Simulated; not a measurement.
**Two runs on Zr₃Ti**

System: Zr₃Ti (P4/mmm, 4 atoms in the cell).
Method of run A: DFT PBE, scalar-relativistic, plane waves, PAW, spin-polarised.

The structure was made by a generator, so it may or may not be a known phase. Text and figures count atoms from 1; the logs count them from 0 in places.

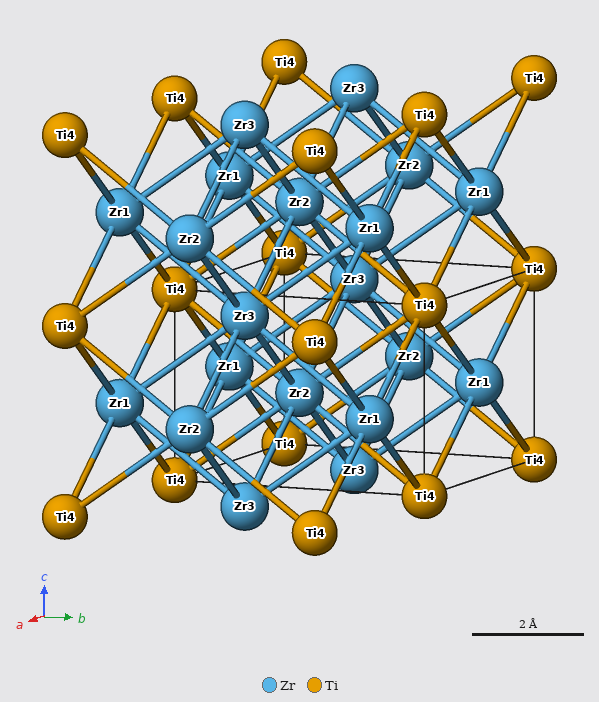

The input geometry (ball-and-stick view of the cell of the calculation, repeated 2 × 1 × 2, seen slightly off an axis; atoms are numbered from 1 in the order of the input). An atom can appear more than once, as a periodic image.

**Input, run A**
```yaml
crystal:
  lattice:
    - [4.93704043, 0.0, 0.0]
    - [0.0, 4.93704043, 0.0]
    - [0.0, 0.0, 3.49101477]
  atoms:
    - { symbol: Zr, position: [0.5, 0.0, 0.5], spin: 1.0 }
    - { symbol: Zr, position: [0.0, 0.5, 0.5], spin: 1.0 }
    - { symbol: Zr, position: [0.5, 0.5, 0.0], spin: 1.0 }
    - { symbol: Ti, position: [0.0, 0.0, 0.0], spin: 1.0 }
basis:
  ecutwfc: 420
kpoints:
  mp_grid: { grid: [4, 4, 6] }
hamiltonian:
  xc: pbe
scf:
  occupations: { method: gaussian, width: 0.1 }
  lower_state_search: "off"
output:
  forces: true
  stress: true
  eigenvalues: true
  populations: true
magnetization:
  spin_polarized: true
```

Launched with:
```bash
dft run input.yaml --threads 1 --pin off --max-ram 2560MiB --backend cpu --events-out ev --progress --plain --runs-dir out
```

Hardware: 1 thread of Intel Xeon @ 2.70GHz, 189 GiB of memory available, shared host.

**Output, shortened to warnings, some set-up lines, iterations and results (run A)**
```
WARN: the starting moments were not kept: the SCF closed with an absolute magnetisation of 4.7e-4 μB, where they sum to 4 μB in size (4 sites). That is at most 0.1 of that sum. Measured as dr2_m measures the in/out step, that magnetisation stands 2.2e-8 eV from none, at or under the dr2_threshold of 1.0e-7 eV: it is no larger than a step whose dr2_m would equal this threshold. The system may hold …
Basis set: ecut = 420 eV, 1687 PW (Γ), exchange–correlation on 72×72×48 points (8 copies of the dense FFT grid, shifted against one another)
Symmetry: 16 space group operations
k-points: 24 of 96
Initial density: superposition of atomic densities (chi_scale 0.1, normalization cell)
[...]
SCF iter   1: F=—  HF=-15050.740442 eV  |F-HF|=—  |Δ(HF+E_count)|=         —  Δρ=5.14e-2 (↑5.14e-2 ↓2.45e-2)  dr2=3.04e0  dr2_m=8.91e-1  M=2.077 μB ∫|m|=2.077 μB  β_m=0.30  …
SCF iter   2: F=—  HF=-15050.597193 eV  |F-HF|=—  |Δ(HF+E_count)|=   1.43e-1  Δρ=3.03e-2 (↑3.03e-2 ↓1.88e-2)  dr2=6.53e-1  dr2_m=4.11e-1  M=2.063 μB ∫|m|=2.063 μB  β_m=0.30  …
SCF iter   3: F=—  HF=-15050.614770 eV  |F-HF|=—  |Δ(HF+E_count)|=   1.76e-2  Δρ=2.34e-2 (↑2.34e-2 ↓1.35e-2)  dr2=2.43e-1  dr2_m=2.44e-1  M=1.865 μB ∫|m|=1.865 μB  β_m=0.30  …
SCF iter   4: F=—  HF=-15050.588122 eV  |F-HF|=—  |Δ(HF+E_count)|=   2.66e-2  Δρ=1.43e-2 (↑1.20e-2 ↓1.43e-2)  dr2=2.79e-2  dr2_m=1.30e-1  M=1.744 μB ∫|m|=1.744 μB  β_m=0.30  …
SCF iter   5: F=—  HF=-15050.616541 eV  |F-HF|=—  |Δ(HF+E_count)|=   2.84e-2  Δρ=1.02e-2 (↑1.01e-2 ↓1.02e-2)  dr2=1.24e-2  dr2_m=7.87e-2  M=1.626 μB ∫|m|=1.626 μB  β_m=0.30  …
[... 16 lines ...]
SCF iter  22: F=-15050.669212 eV  HF=-15050.669212 eV  |F-HF|=2.02e-8  |Δ(HF+E_count)|=   2.64e-7  Δρ=3.77e-6 (↑3.77e-6 ↓3.60e-6)  dr2=4.13e-8  dr2_m=5.44e-9  M=0.003 μB …
SCF iter  23: F=-15050.669212 eV  HF=-15050.669212 eV  |F-HF|=1.18e-9  |Δ(HF+E_count)|=   2.95e-8  Δρ=1.13e-6 (↑1.13e-6 ↓9.00e-7)  dr2=4.94e-10  dr2_m=7.12e-10  M=0.000 μB …
SCF iter  24: F=-15050.669212 eV  HF=-15050.669212 eV  |F-HF|=1.85e-9  |Δ(HF+E_count)|=   3.00e-9  Δρ=6.78e-7 (↑6.78e-7 ↓6.54e-7)  dr2=2.14e-9  dr2_m=9.07e-11  M=-0.001 μB …
SCF iter  25: F=-15050.669212 eV  HF=-15050.669212 eV  |F-HF|=6.73e-11  |Δ(HF+E_count)|=  5.26e-10  Δρ=2.57e-7 (↑2.57e-7 ↓1.30e-7)  dr2=1.06e-10  dr2_m=1.83e-11  M=-0.000 μB …
SCF 1 converged in 25 iterations: F = -15050.669212 eV  dr2 = 1.06e-10
SCF converged after 25 iterations
Magnetization: -0.0005 μB (23.9998 up, 24.0002 down)
Absolute magnetization: 0.0005 μB (∫|ρ↑−ρ↓|, with the PAW one-centre terms)
Spin contamination: 0.0000 ħ² per cell (⟨S²⟩ above its minimum at these occupations)
Per-site moments (μB) at R_I (Å): [(-5.4600060784517616e-5, 1.2471143330665408), (-5.46000607844368e-5, 1.2471143330665408), (-1.9899637317340836e-5, 1.2471143330665408), (-0.00019744977898563702, 1.2471143330665408)]
Free energy (F): -15050.669212 eV
Harris-Foulkes:  -15050.669212 eV  (|F-HF|=6.73e-11)
Internal energy: -15050.618728 eV  (E = F + TS)
E sigma→0 (E₀):  -15050.643970 eV
Entropy (-TS):   -0.050484 eV (-12.621 meV/atom)
Fermi energy:    14.011900 eV
--- Per-component energies (eV) ---
  E_band       = -423.763270
  E_kinetic    = 1273.754467
  E_local      = -2678.880139  (includes V_loc(G=0)·N_el)
  E_nonlocal   = 252.041415
  E_hartree    = 918.868199
  E_xc         = -582.503460
  E_vxc        = -694.911067  (∫ρ·V_xc dr)
  E_paw        = -9910.727383  (= ΣΔE_a)
  E_vpaw       = -413.504301  (= ΣTr[D̂ρ^β])
  E_aug_tail   = 0.000199  (compensation charges beyond the density's cutoff)
  E_ewald      = -4323.172026
  E_smearing   = -0.050484  (= −TS)
  E_closure    = 0.000000  (closes the sum)
  Σ components = -15050.669212   (vs F -15050.669212, Δ=0.00e0)
--- Forces (eV/Å), atoms counted from 1 ---
  atom   1  Zr    -0.00000000    -0.00000000     0.00000000
  atom   2  Zr     0.00000000     0.00000000     0.00000000
  atom   3  Zr     0.00000000     0.00000000     0.00000000
  atom   4  Ti    -0.00000000    -0.00000000     0.00000000
  max |Σ_I F_I| component: 3.63e-29 eV/Å
--- Stress (GPa, compression-positive) ---
        0.315521       0.000000       0.000000
        0.000000       0.315521       0.000000
        0.000000       0.000000       0.887696
  P = ⅓ Tr σ = 0.5062 GPa (5.062 kbar)
--- Löwdin populations: 4 sites ---
  site symbol       q [e]    m [muB]
     0     Zr     12.0630    -0.0001
     1     Zr     12.0630    -0.0001
     2     Zr     12.0224    -0.0000
     3     Ti     11.5827    -0.0002
  spilling = 0.005600 (of n_electrons = 48.000000)
```

The input of run B differs as follows (lines with − go, lines with + come):
```diff
-    - { symbol: Zr, position: [0.5, 0.0, 0.5], spin: 1.0 }
-    - { symbol: Zr, position: [0.0, 0.5, 0.5], spin: 1.0 }
-    - { symbol: Zr, position: [0.5, 0.5, 0.0], spin: 1.0 }
-    - { symbol: Ti, position: [0.0, 0.0, 0.0], spin: 1.0 }
+    - { symbol: Zr, position: [0.5, 0.0, 0.5] }
+    - { symbol: Zr, position: [0.0, 0.5, 0.5] }
+    - { symbol: Zr, position: [0.5, 0.5, 0.0] }
+    - { symbol: Ti, position: [0.0, 0.0, 0.0] }
-  populations: true
-magnetization:
-  spin_polarized: true
```

Predict how the results change.

The energy is the same within 0.01 meV per atom. The SCF takes 6 iterations against 25. On the same kind of shared host run B took about 0.18 times as long. The two runs start from different initial densities, which also moves the count.

**Output, shortened to warnings, some set-up lines, iterations and results (run B)**
```
Basis set: ecut = 420 eV, 1687 PW (Γ), exchange–correlation on 72×72×48 points (8 copies of the dense FFT grid, shifted against one another)
Symmetry: 16 space group operations
k-points: 24 of 96
Initial density: superposition of atomic densities (neutral atoms: chi_scale 0, normalization atom), corrected by the library's trained network
[...]
SCF iter   1: F=—  HF=-15050.675692 eV  |F-HF|=—  |Δ(HF+E_count)|=         —  Δρ=6.60e-3  dr2=7.56e-2  ethr=1.77e-3  ⟨swp⟩=4.1  Hψ=2512  notcnv=0
SCF iter   2: F=—  HF=-15050.670398 eV  |F-HF|=—  |Δ(HF+E_count)|=   5.29e-3  Δρ=2.99e-3  dr2=1.28e-2  ethr=1.57e-4  ⟨swp⟩=1.0  Hψ=888  notcnv=0
SCF iter   3: F=—  HF=-15050.669268 eV  |F-HF|=—  |Δ(HF+E_count)|=   1.13e-3  Δρ=5.96e-4  dr2=2.99e-4  ethr=2.68e-5  ⟨swp⟩=2.0  Hψ=762  notcnv=0
SCF iter   4: F=—  HF=-15050.669234 eV  |F-HF|=—  |Δ(HF+E_count)|=   3.41e-5  Δρ=1.22e-4  dr2=1.53e-5  ethr=6.22e-7  ⟨swp⟩=2.0  Hψ=896  notcnv=0
SCF iter   5: F=—  HF=-15050.669212 eV  |F-HF|=—  |Δ(HF+E_count)|=   2.23e-5  Δρ=2.62e-5  dr2=4.15e-7  ethr=3.18e-8  ⟨swp⟩=2.0  Hψ=1089  notcnv=0
SCF iter   6: F=-15050.669212 eV  HF=-15050.669212 eV  |F-HF|=3.20e-8  |Δ(HF+E_count)|=   2.98e-8  Δρ=5.96e-6  dr2=4.73e-8  ethr=2.08e-10  ⟨swp⟩=5.5  Hψ=2744  notcnv=0
SCF 1 converged in 6 iterations: F = -15050.669212 eV  dr2 = 4.73e-8
SCF converged after 6 iterations
Free energy (F): -15050.669212 eV
Harris-Foulkes:  -15050.669212 eV  (|F-HF|=3.20e-8)
Internal energy: -15050.618728 eV  (E = F + TS)
E sigma→0 (E₀):  -15050.643970 eV
Entropy (-TS):   -0.050484 eV (-12.621 meV/atom)
Fermi energy:    14.011908 eV
--- Per-component energies (eV) ---
  E_band       = -423.762183
  E_kinetic    = 1273.753707
  E_local      = -2678.881042  (includes V_loc(G=0)·N_el)
  E_nonlocal   = 252.041490
  E_hartree    = 918.869699
  E_xc         = -582.503159
  E_vxc        = -694.910683  (∫ρ·V_xc dr)
  E_paw        = -9910.727595  (= ΣΔE_a)
  E_vpaw       = -413.504347  (= ΣTr[D̂ρ^β])
  E_aug_tail   = 0.000199  (compensation charges beyond the density's cutoff)
  E_ewald      = -4323.172026
  E_smearing   = -0.050484  (= −TS)
  E_closure    = -0.000000  (closes the sum)
  Σ components = -15050.669212   (vs F -15050.669212, Δ=0.00e0)
--- Forces (eV/Å), atoms counted from 1 ---
  atom   1  Zr     0.00000000    -0.00000000     0.00000000
  atom   2  Zr     0.00000000    -0.00000000     0.00000000
  atom   3  Zr     0.00000000    -0.00000000     0.00000000
  atom   4  Ti     0.00000000     0.00000000     0.00000000
  max |Σ_I F_I| component: 4.89e-29 eV/Å
--- Stress (GPa, compression-positive) ---
        0.315625       0.000000       0.000000
        0.000000       0.315625       0.000000
        0.000000       0.000000       0.887701
  P = ⅓ Tr σ = 0.5063 GPa (5.063 kbar)
```

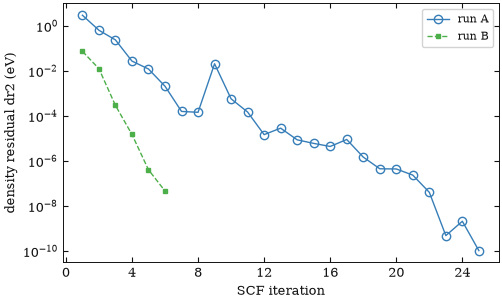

Convergence of the two runs: density residual dr2 against the SCF iteration. Run A takes 25 iterations in all, and run B takes 6.

**The two runs side by side**

| quantity | run A | run B |
| --- | --- | --- |
| outcome | converged | converged |
| free energy per atom (eV) | −3762.6673 | −3762.6673 |
| energy per atom, smearing taken to zero (eV) | −3762.6610 | −3762.6610 |
| gap on the mesh (eV) | 0.00 | 0.00 |
| net moment of the cell (μB) | 0.00 | – |
| absolute moment of the cell (μB) | 0.00 | – |
| pressure (GPa) | 0.51 | 0.51 |
| largest force (eV/Å) | 0.000 | 0.000 |
| SCF iterations | 25 | 6 |
| irreducible k-points | 24 | 24 |
| plane waves at Γ | 1687 | 1687 |
| wall time (shared host) | 21 s | 3.7 s |

For run A: Warnings: some starting moments were not kept.
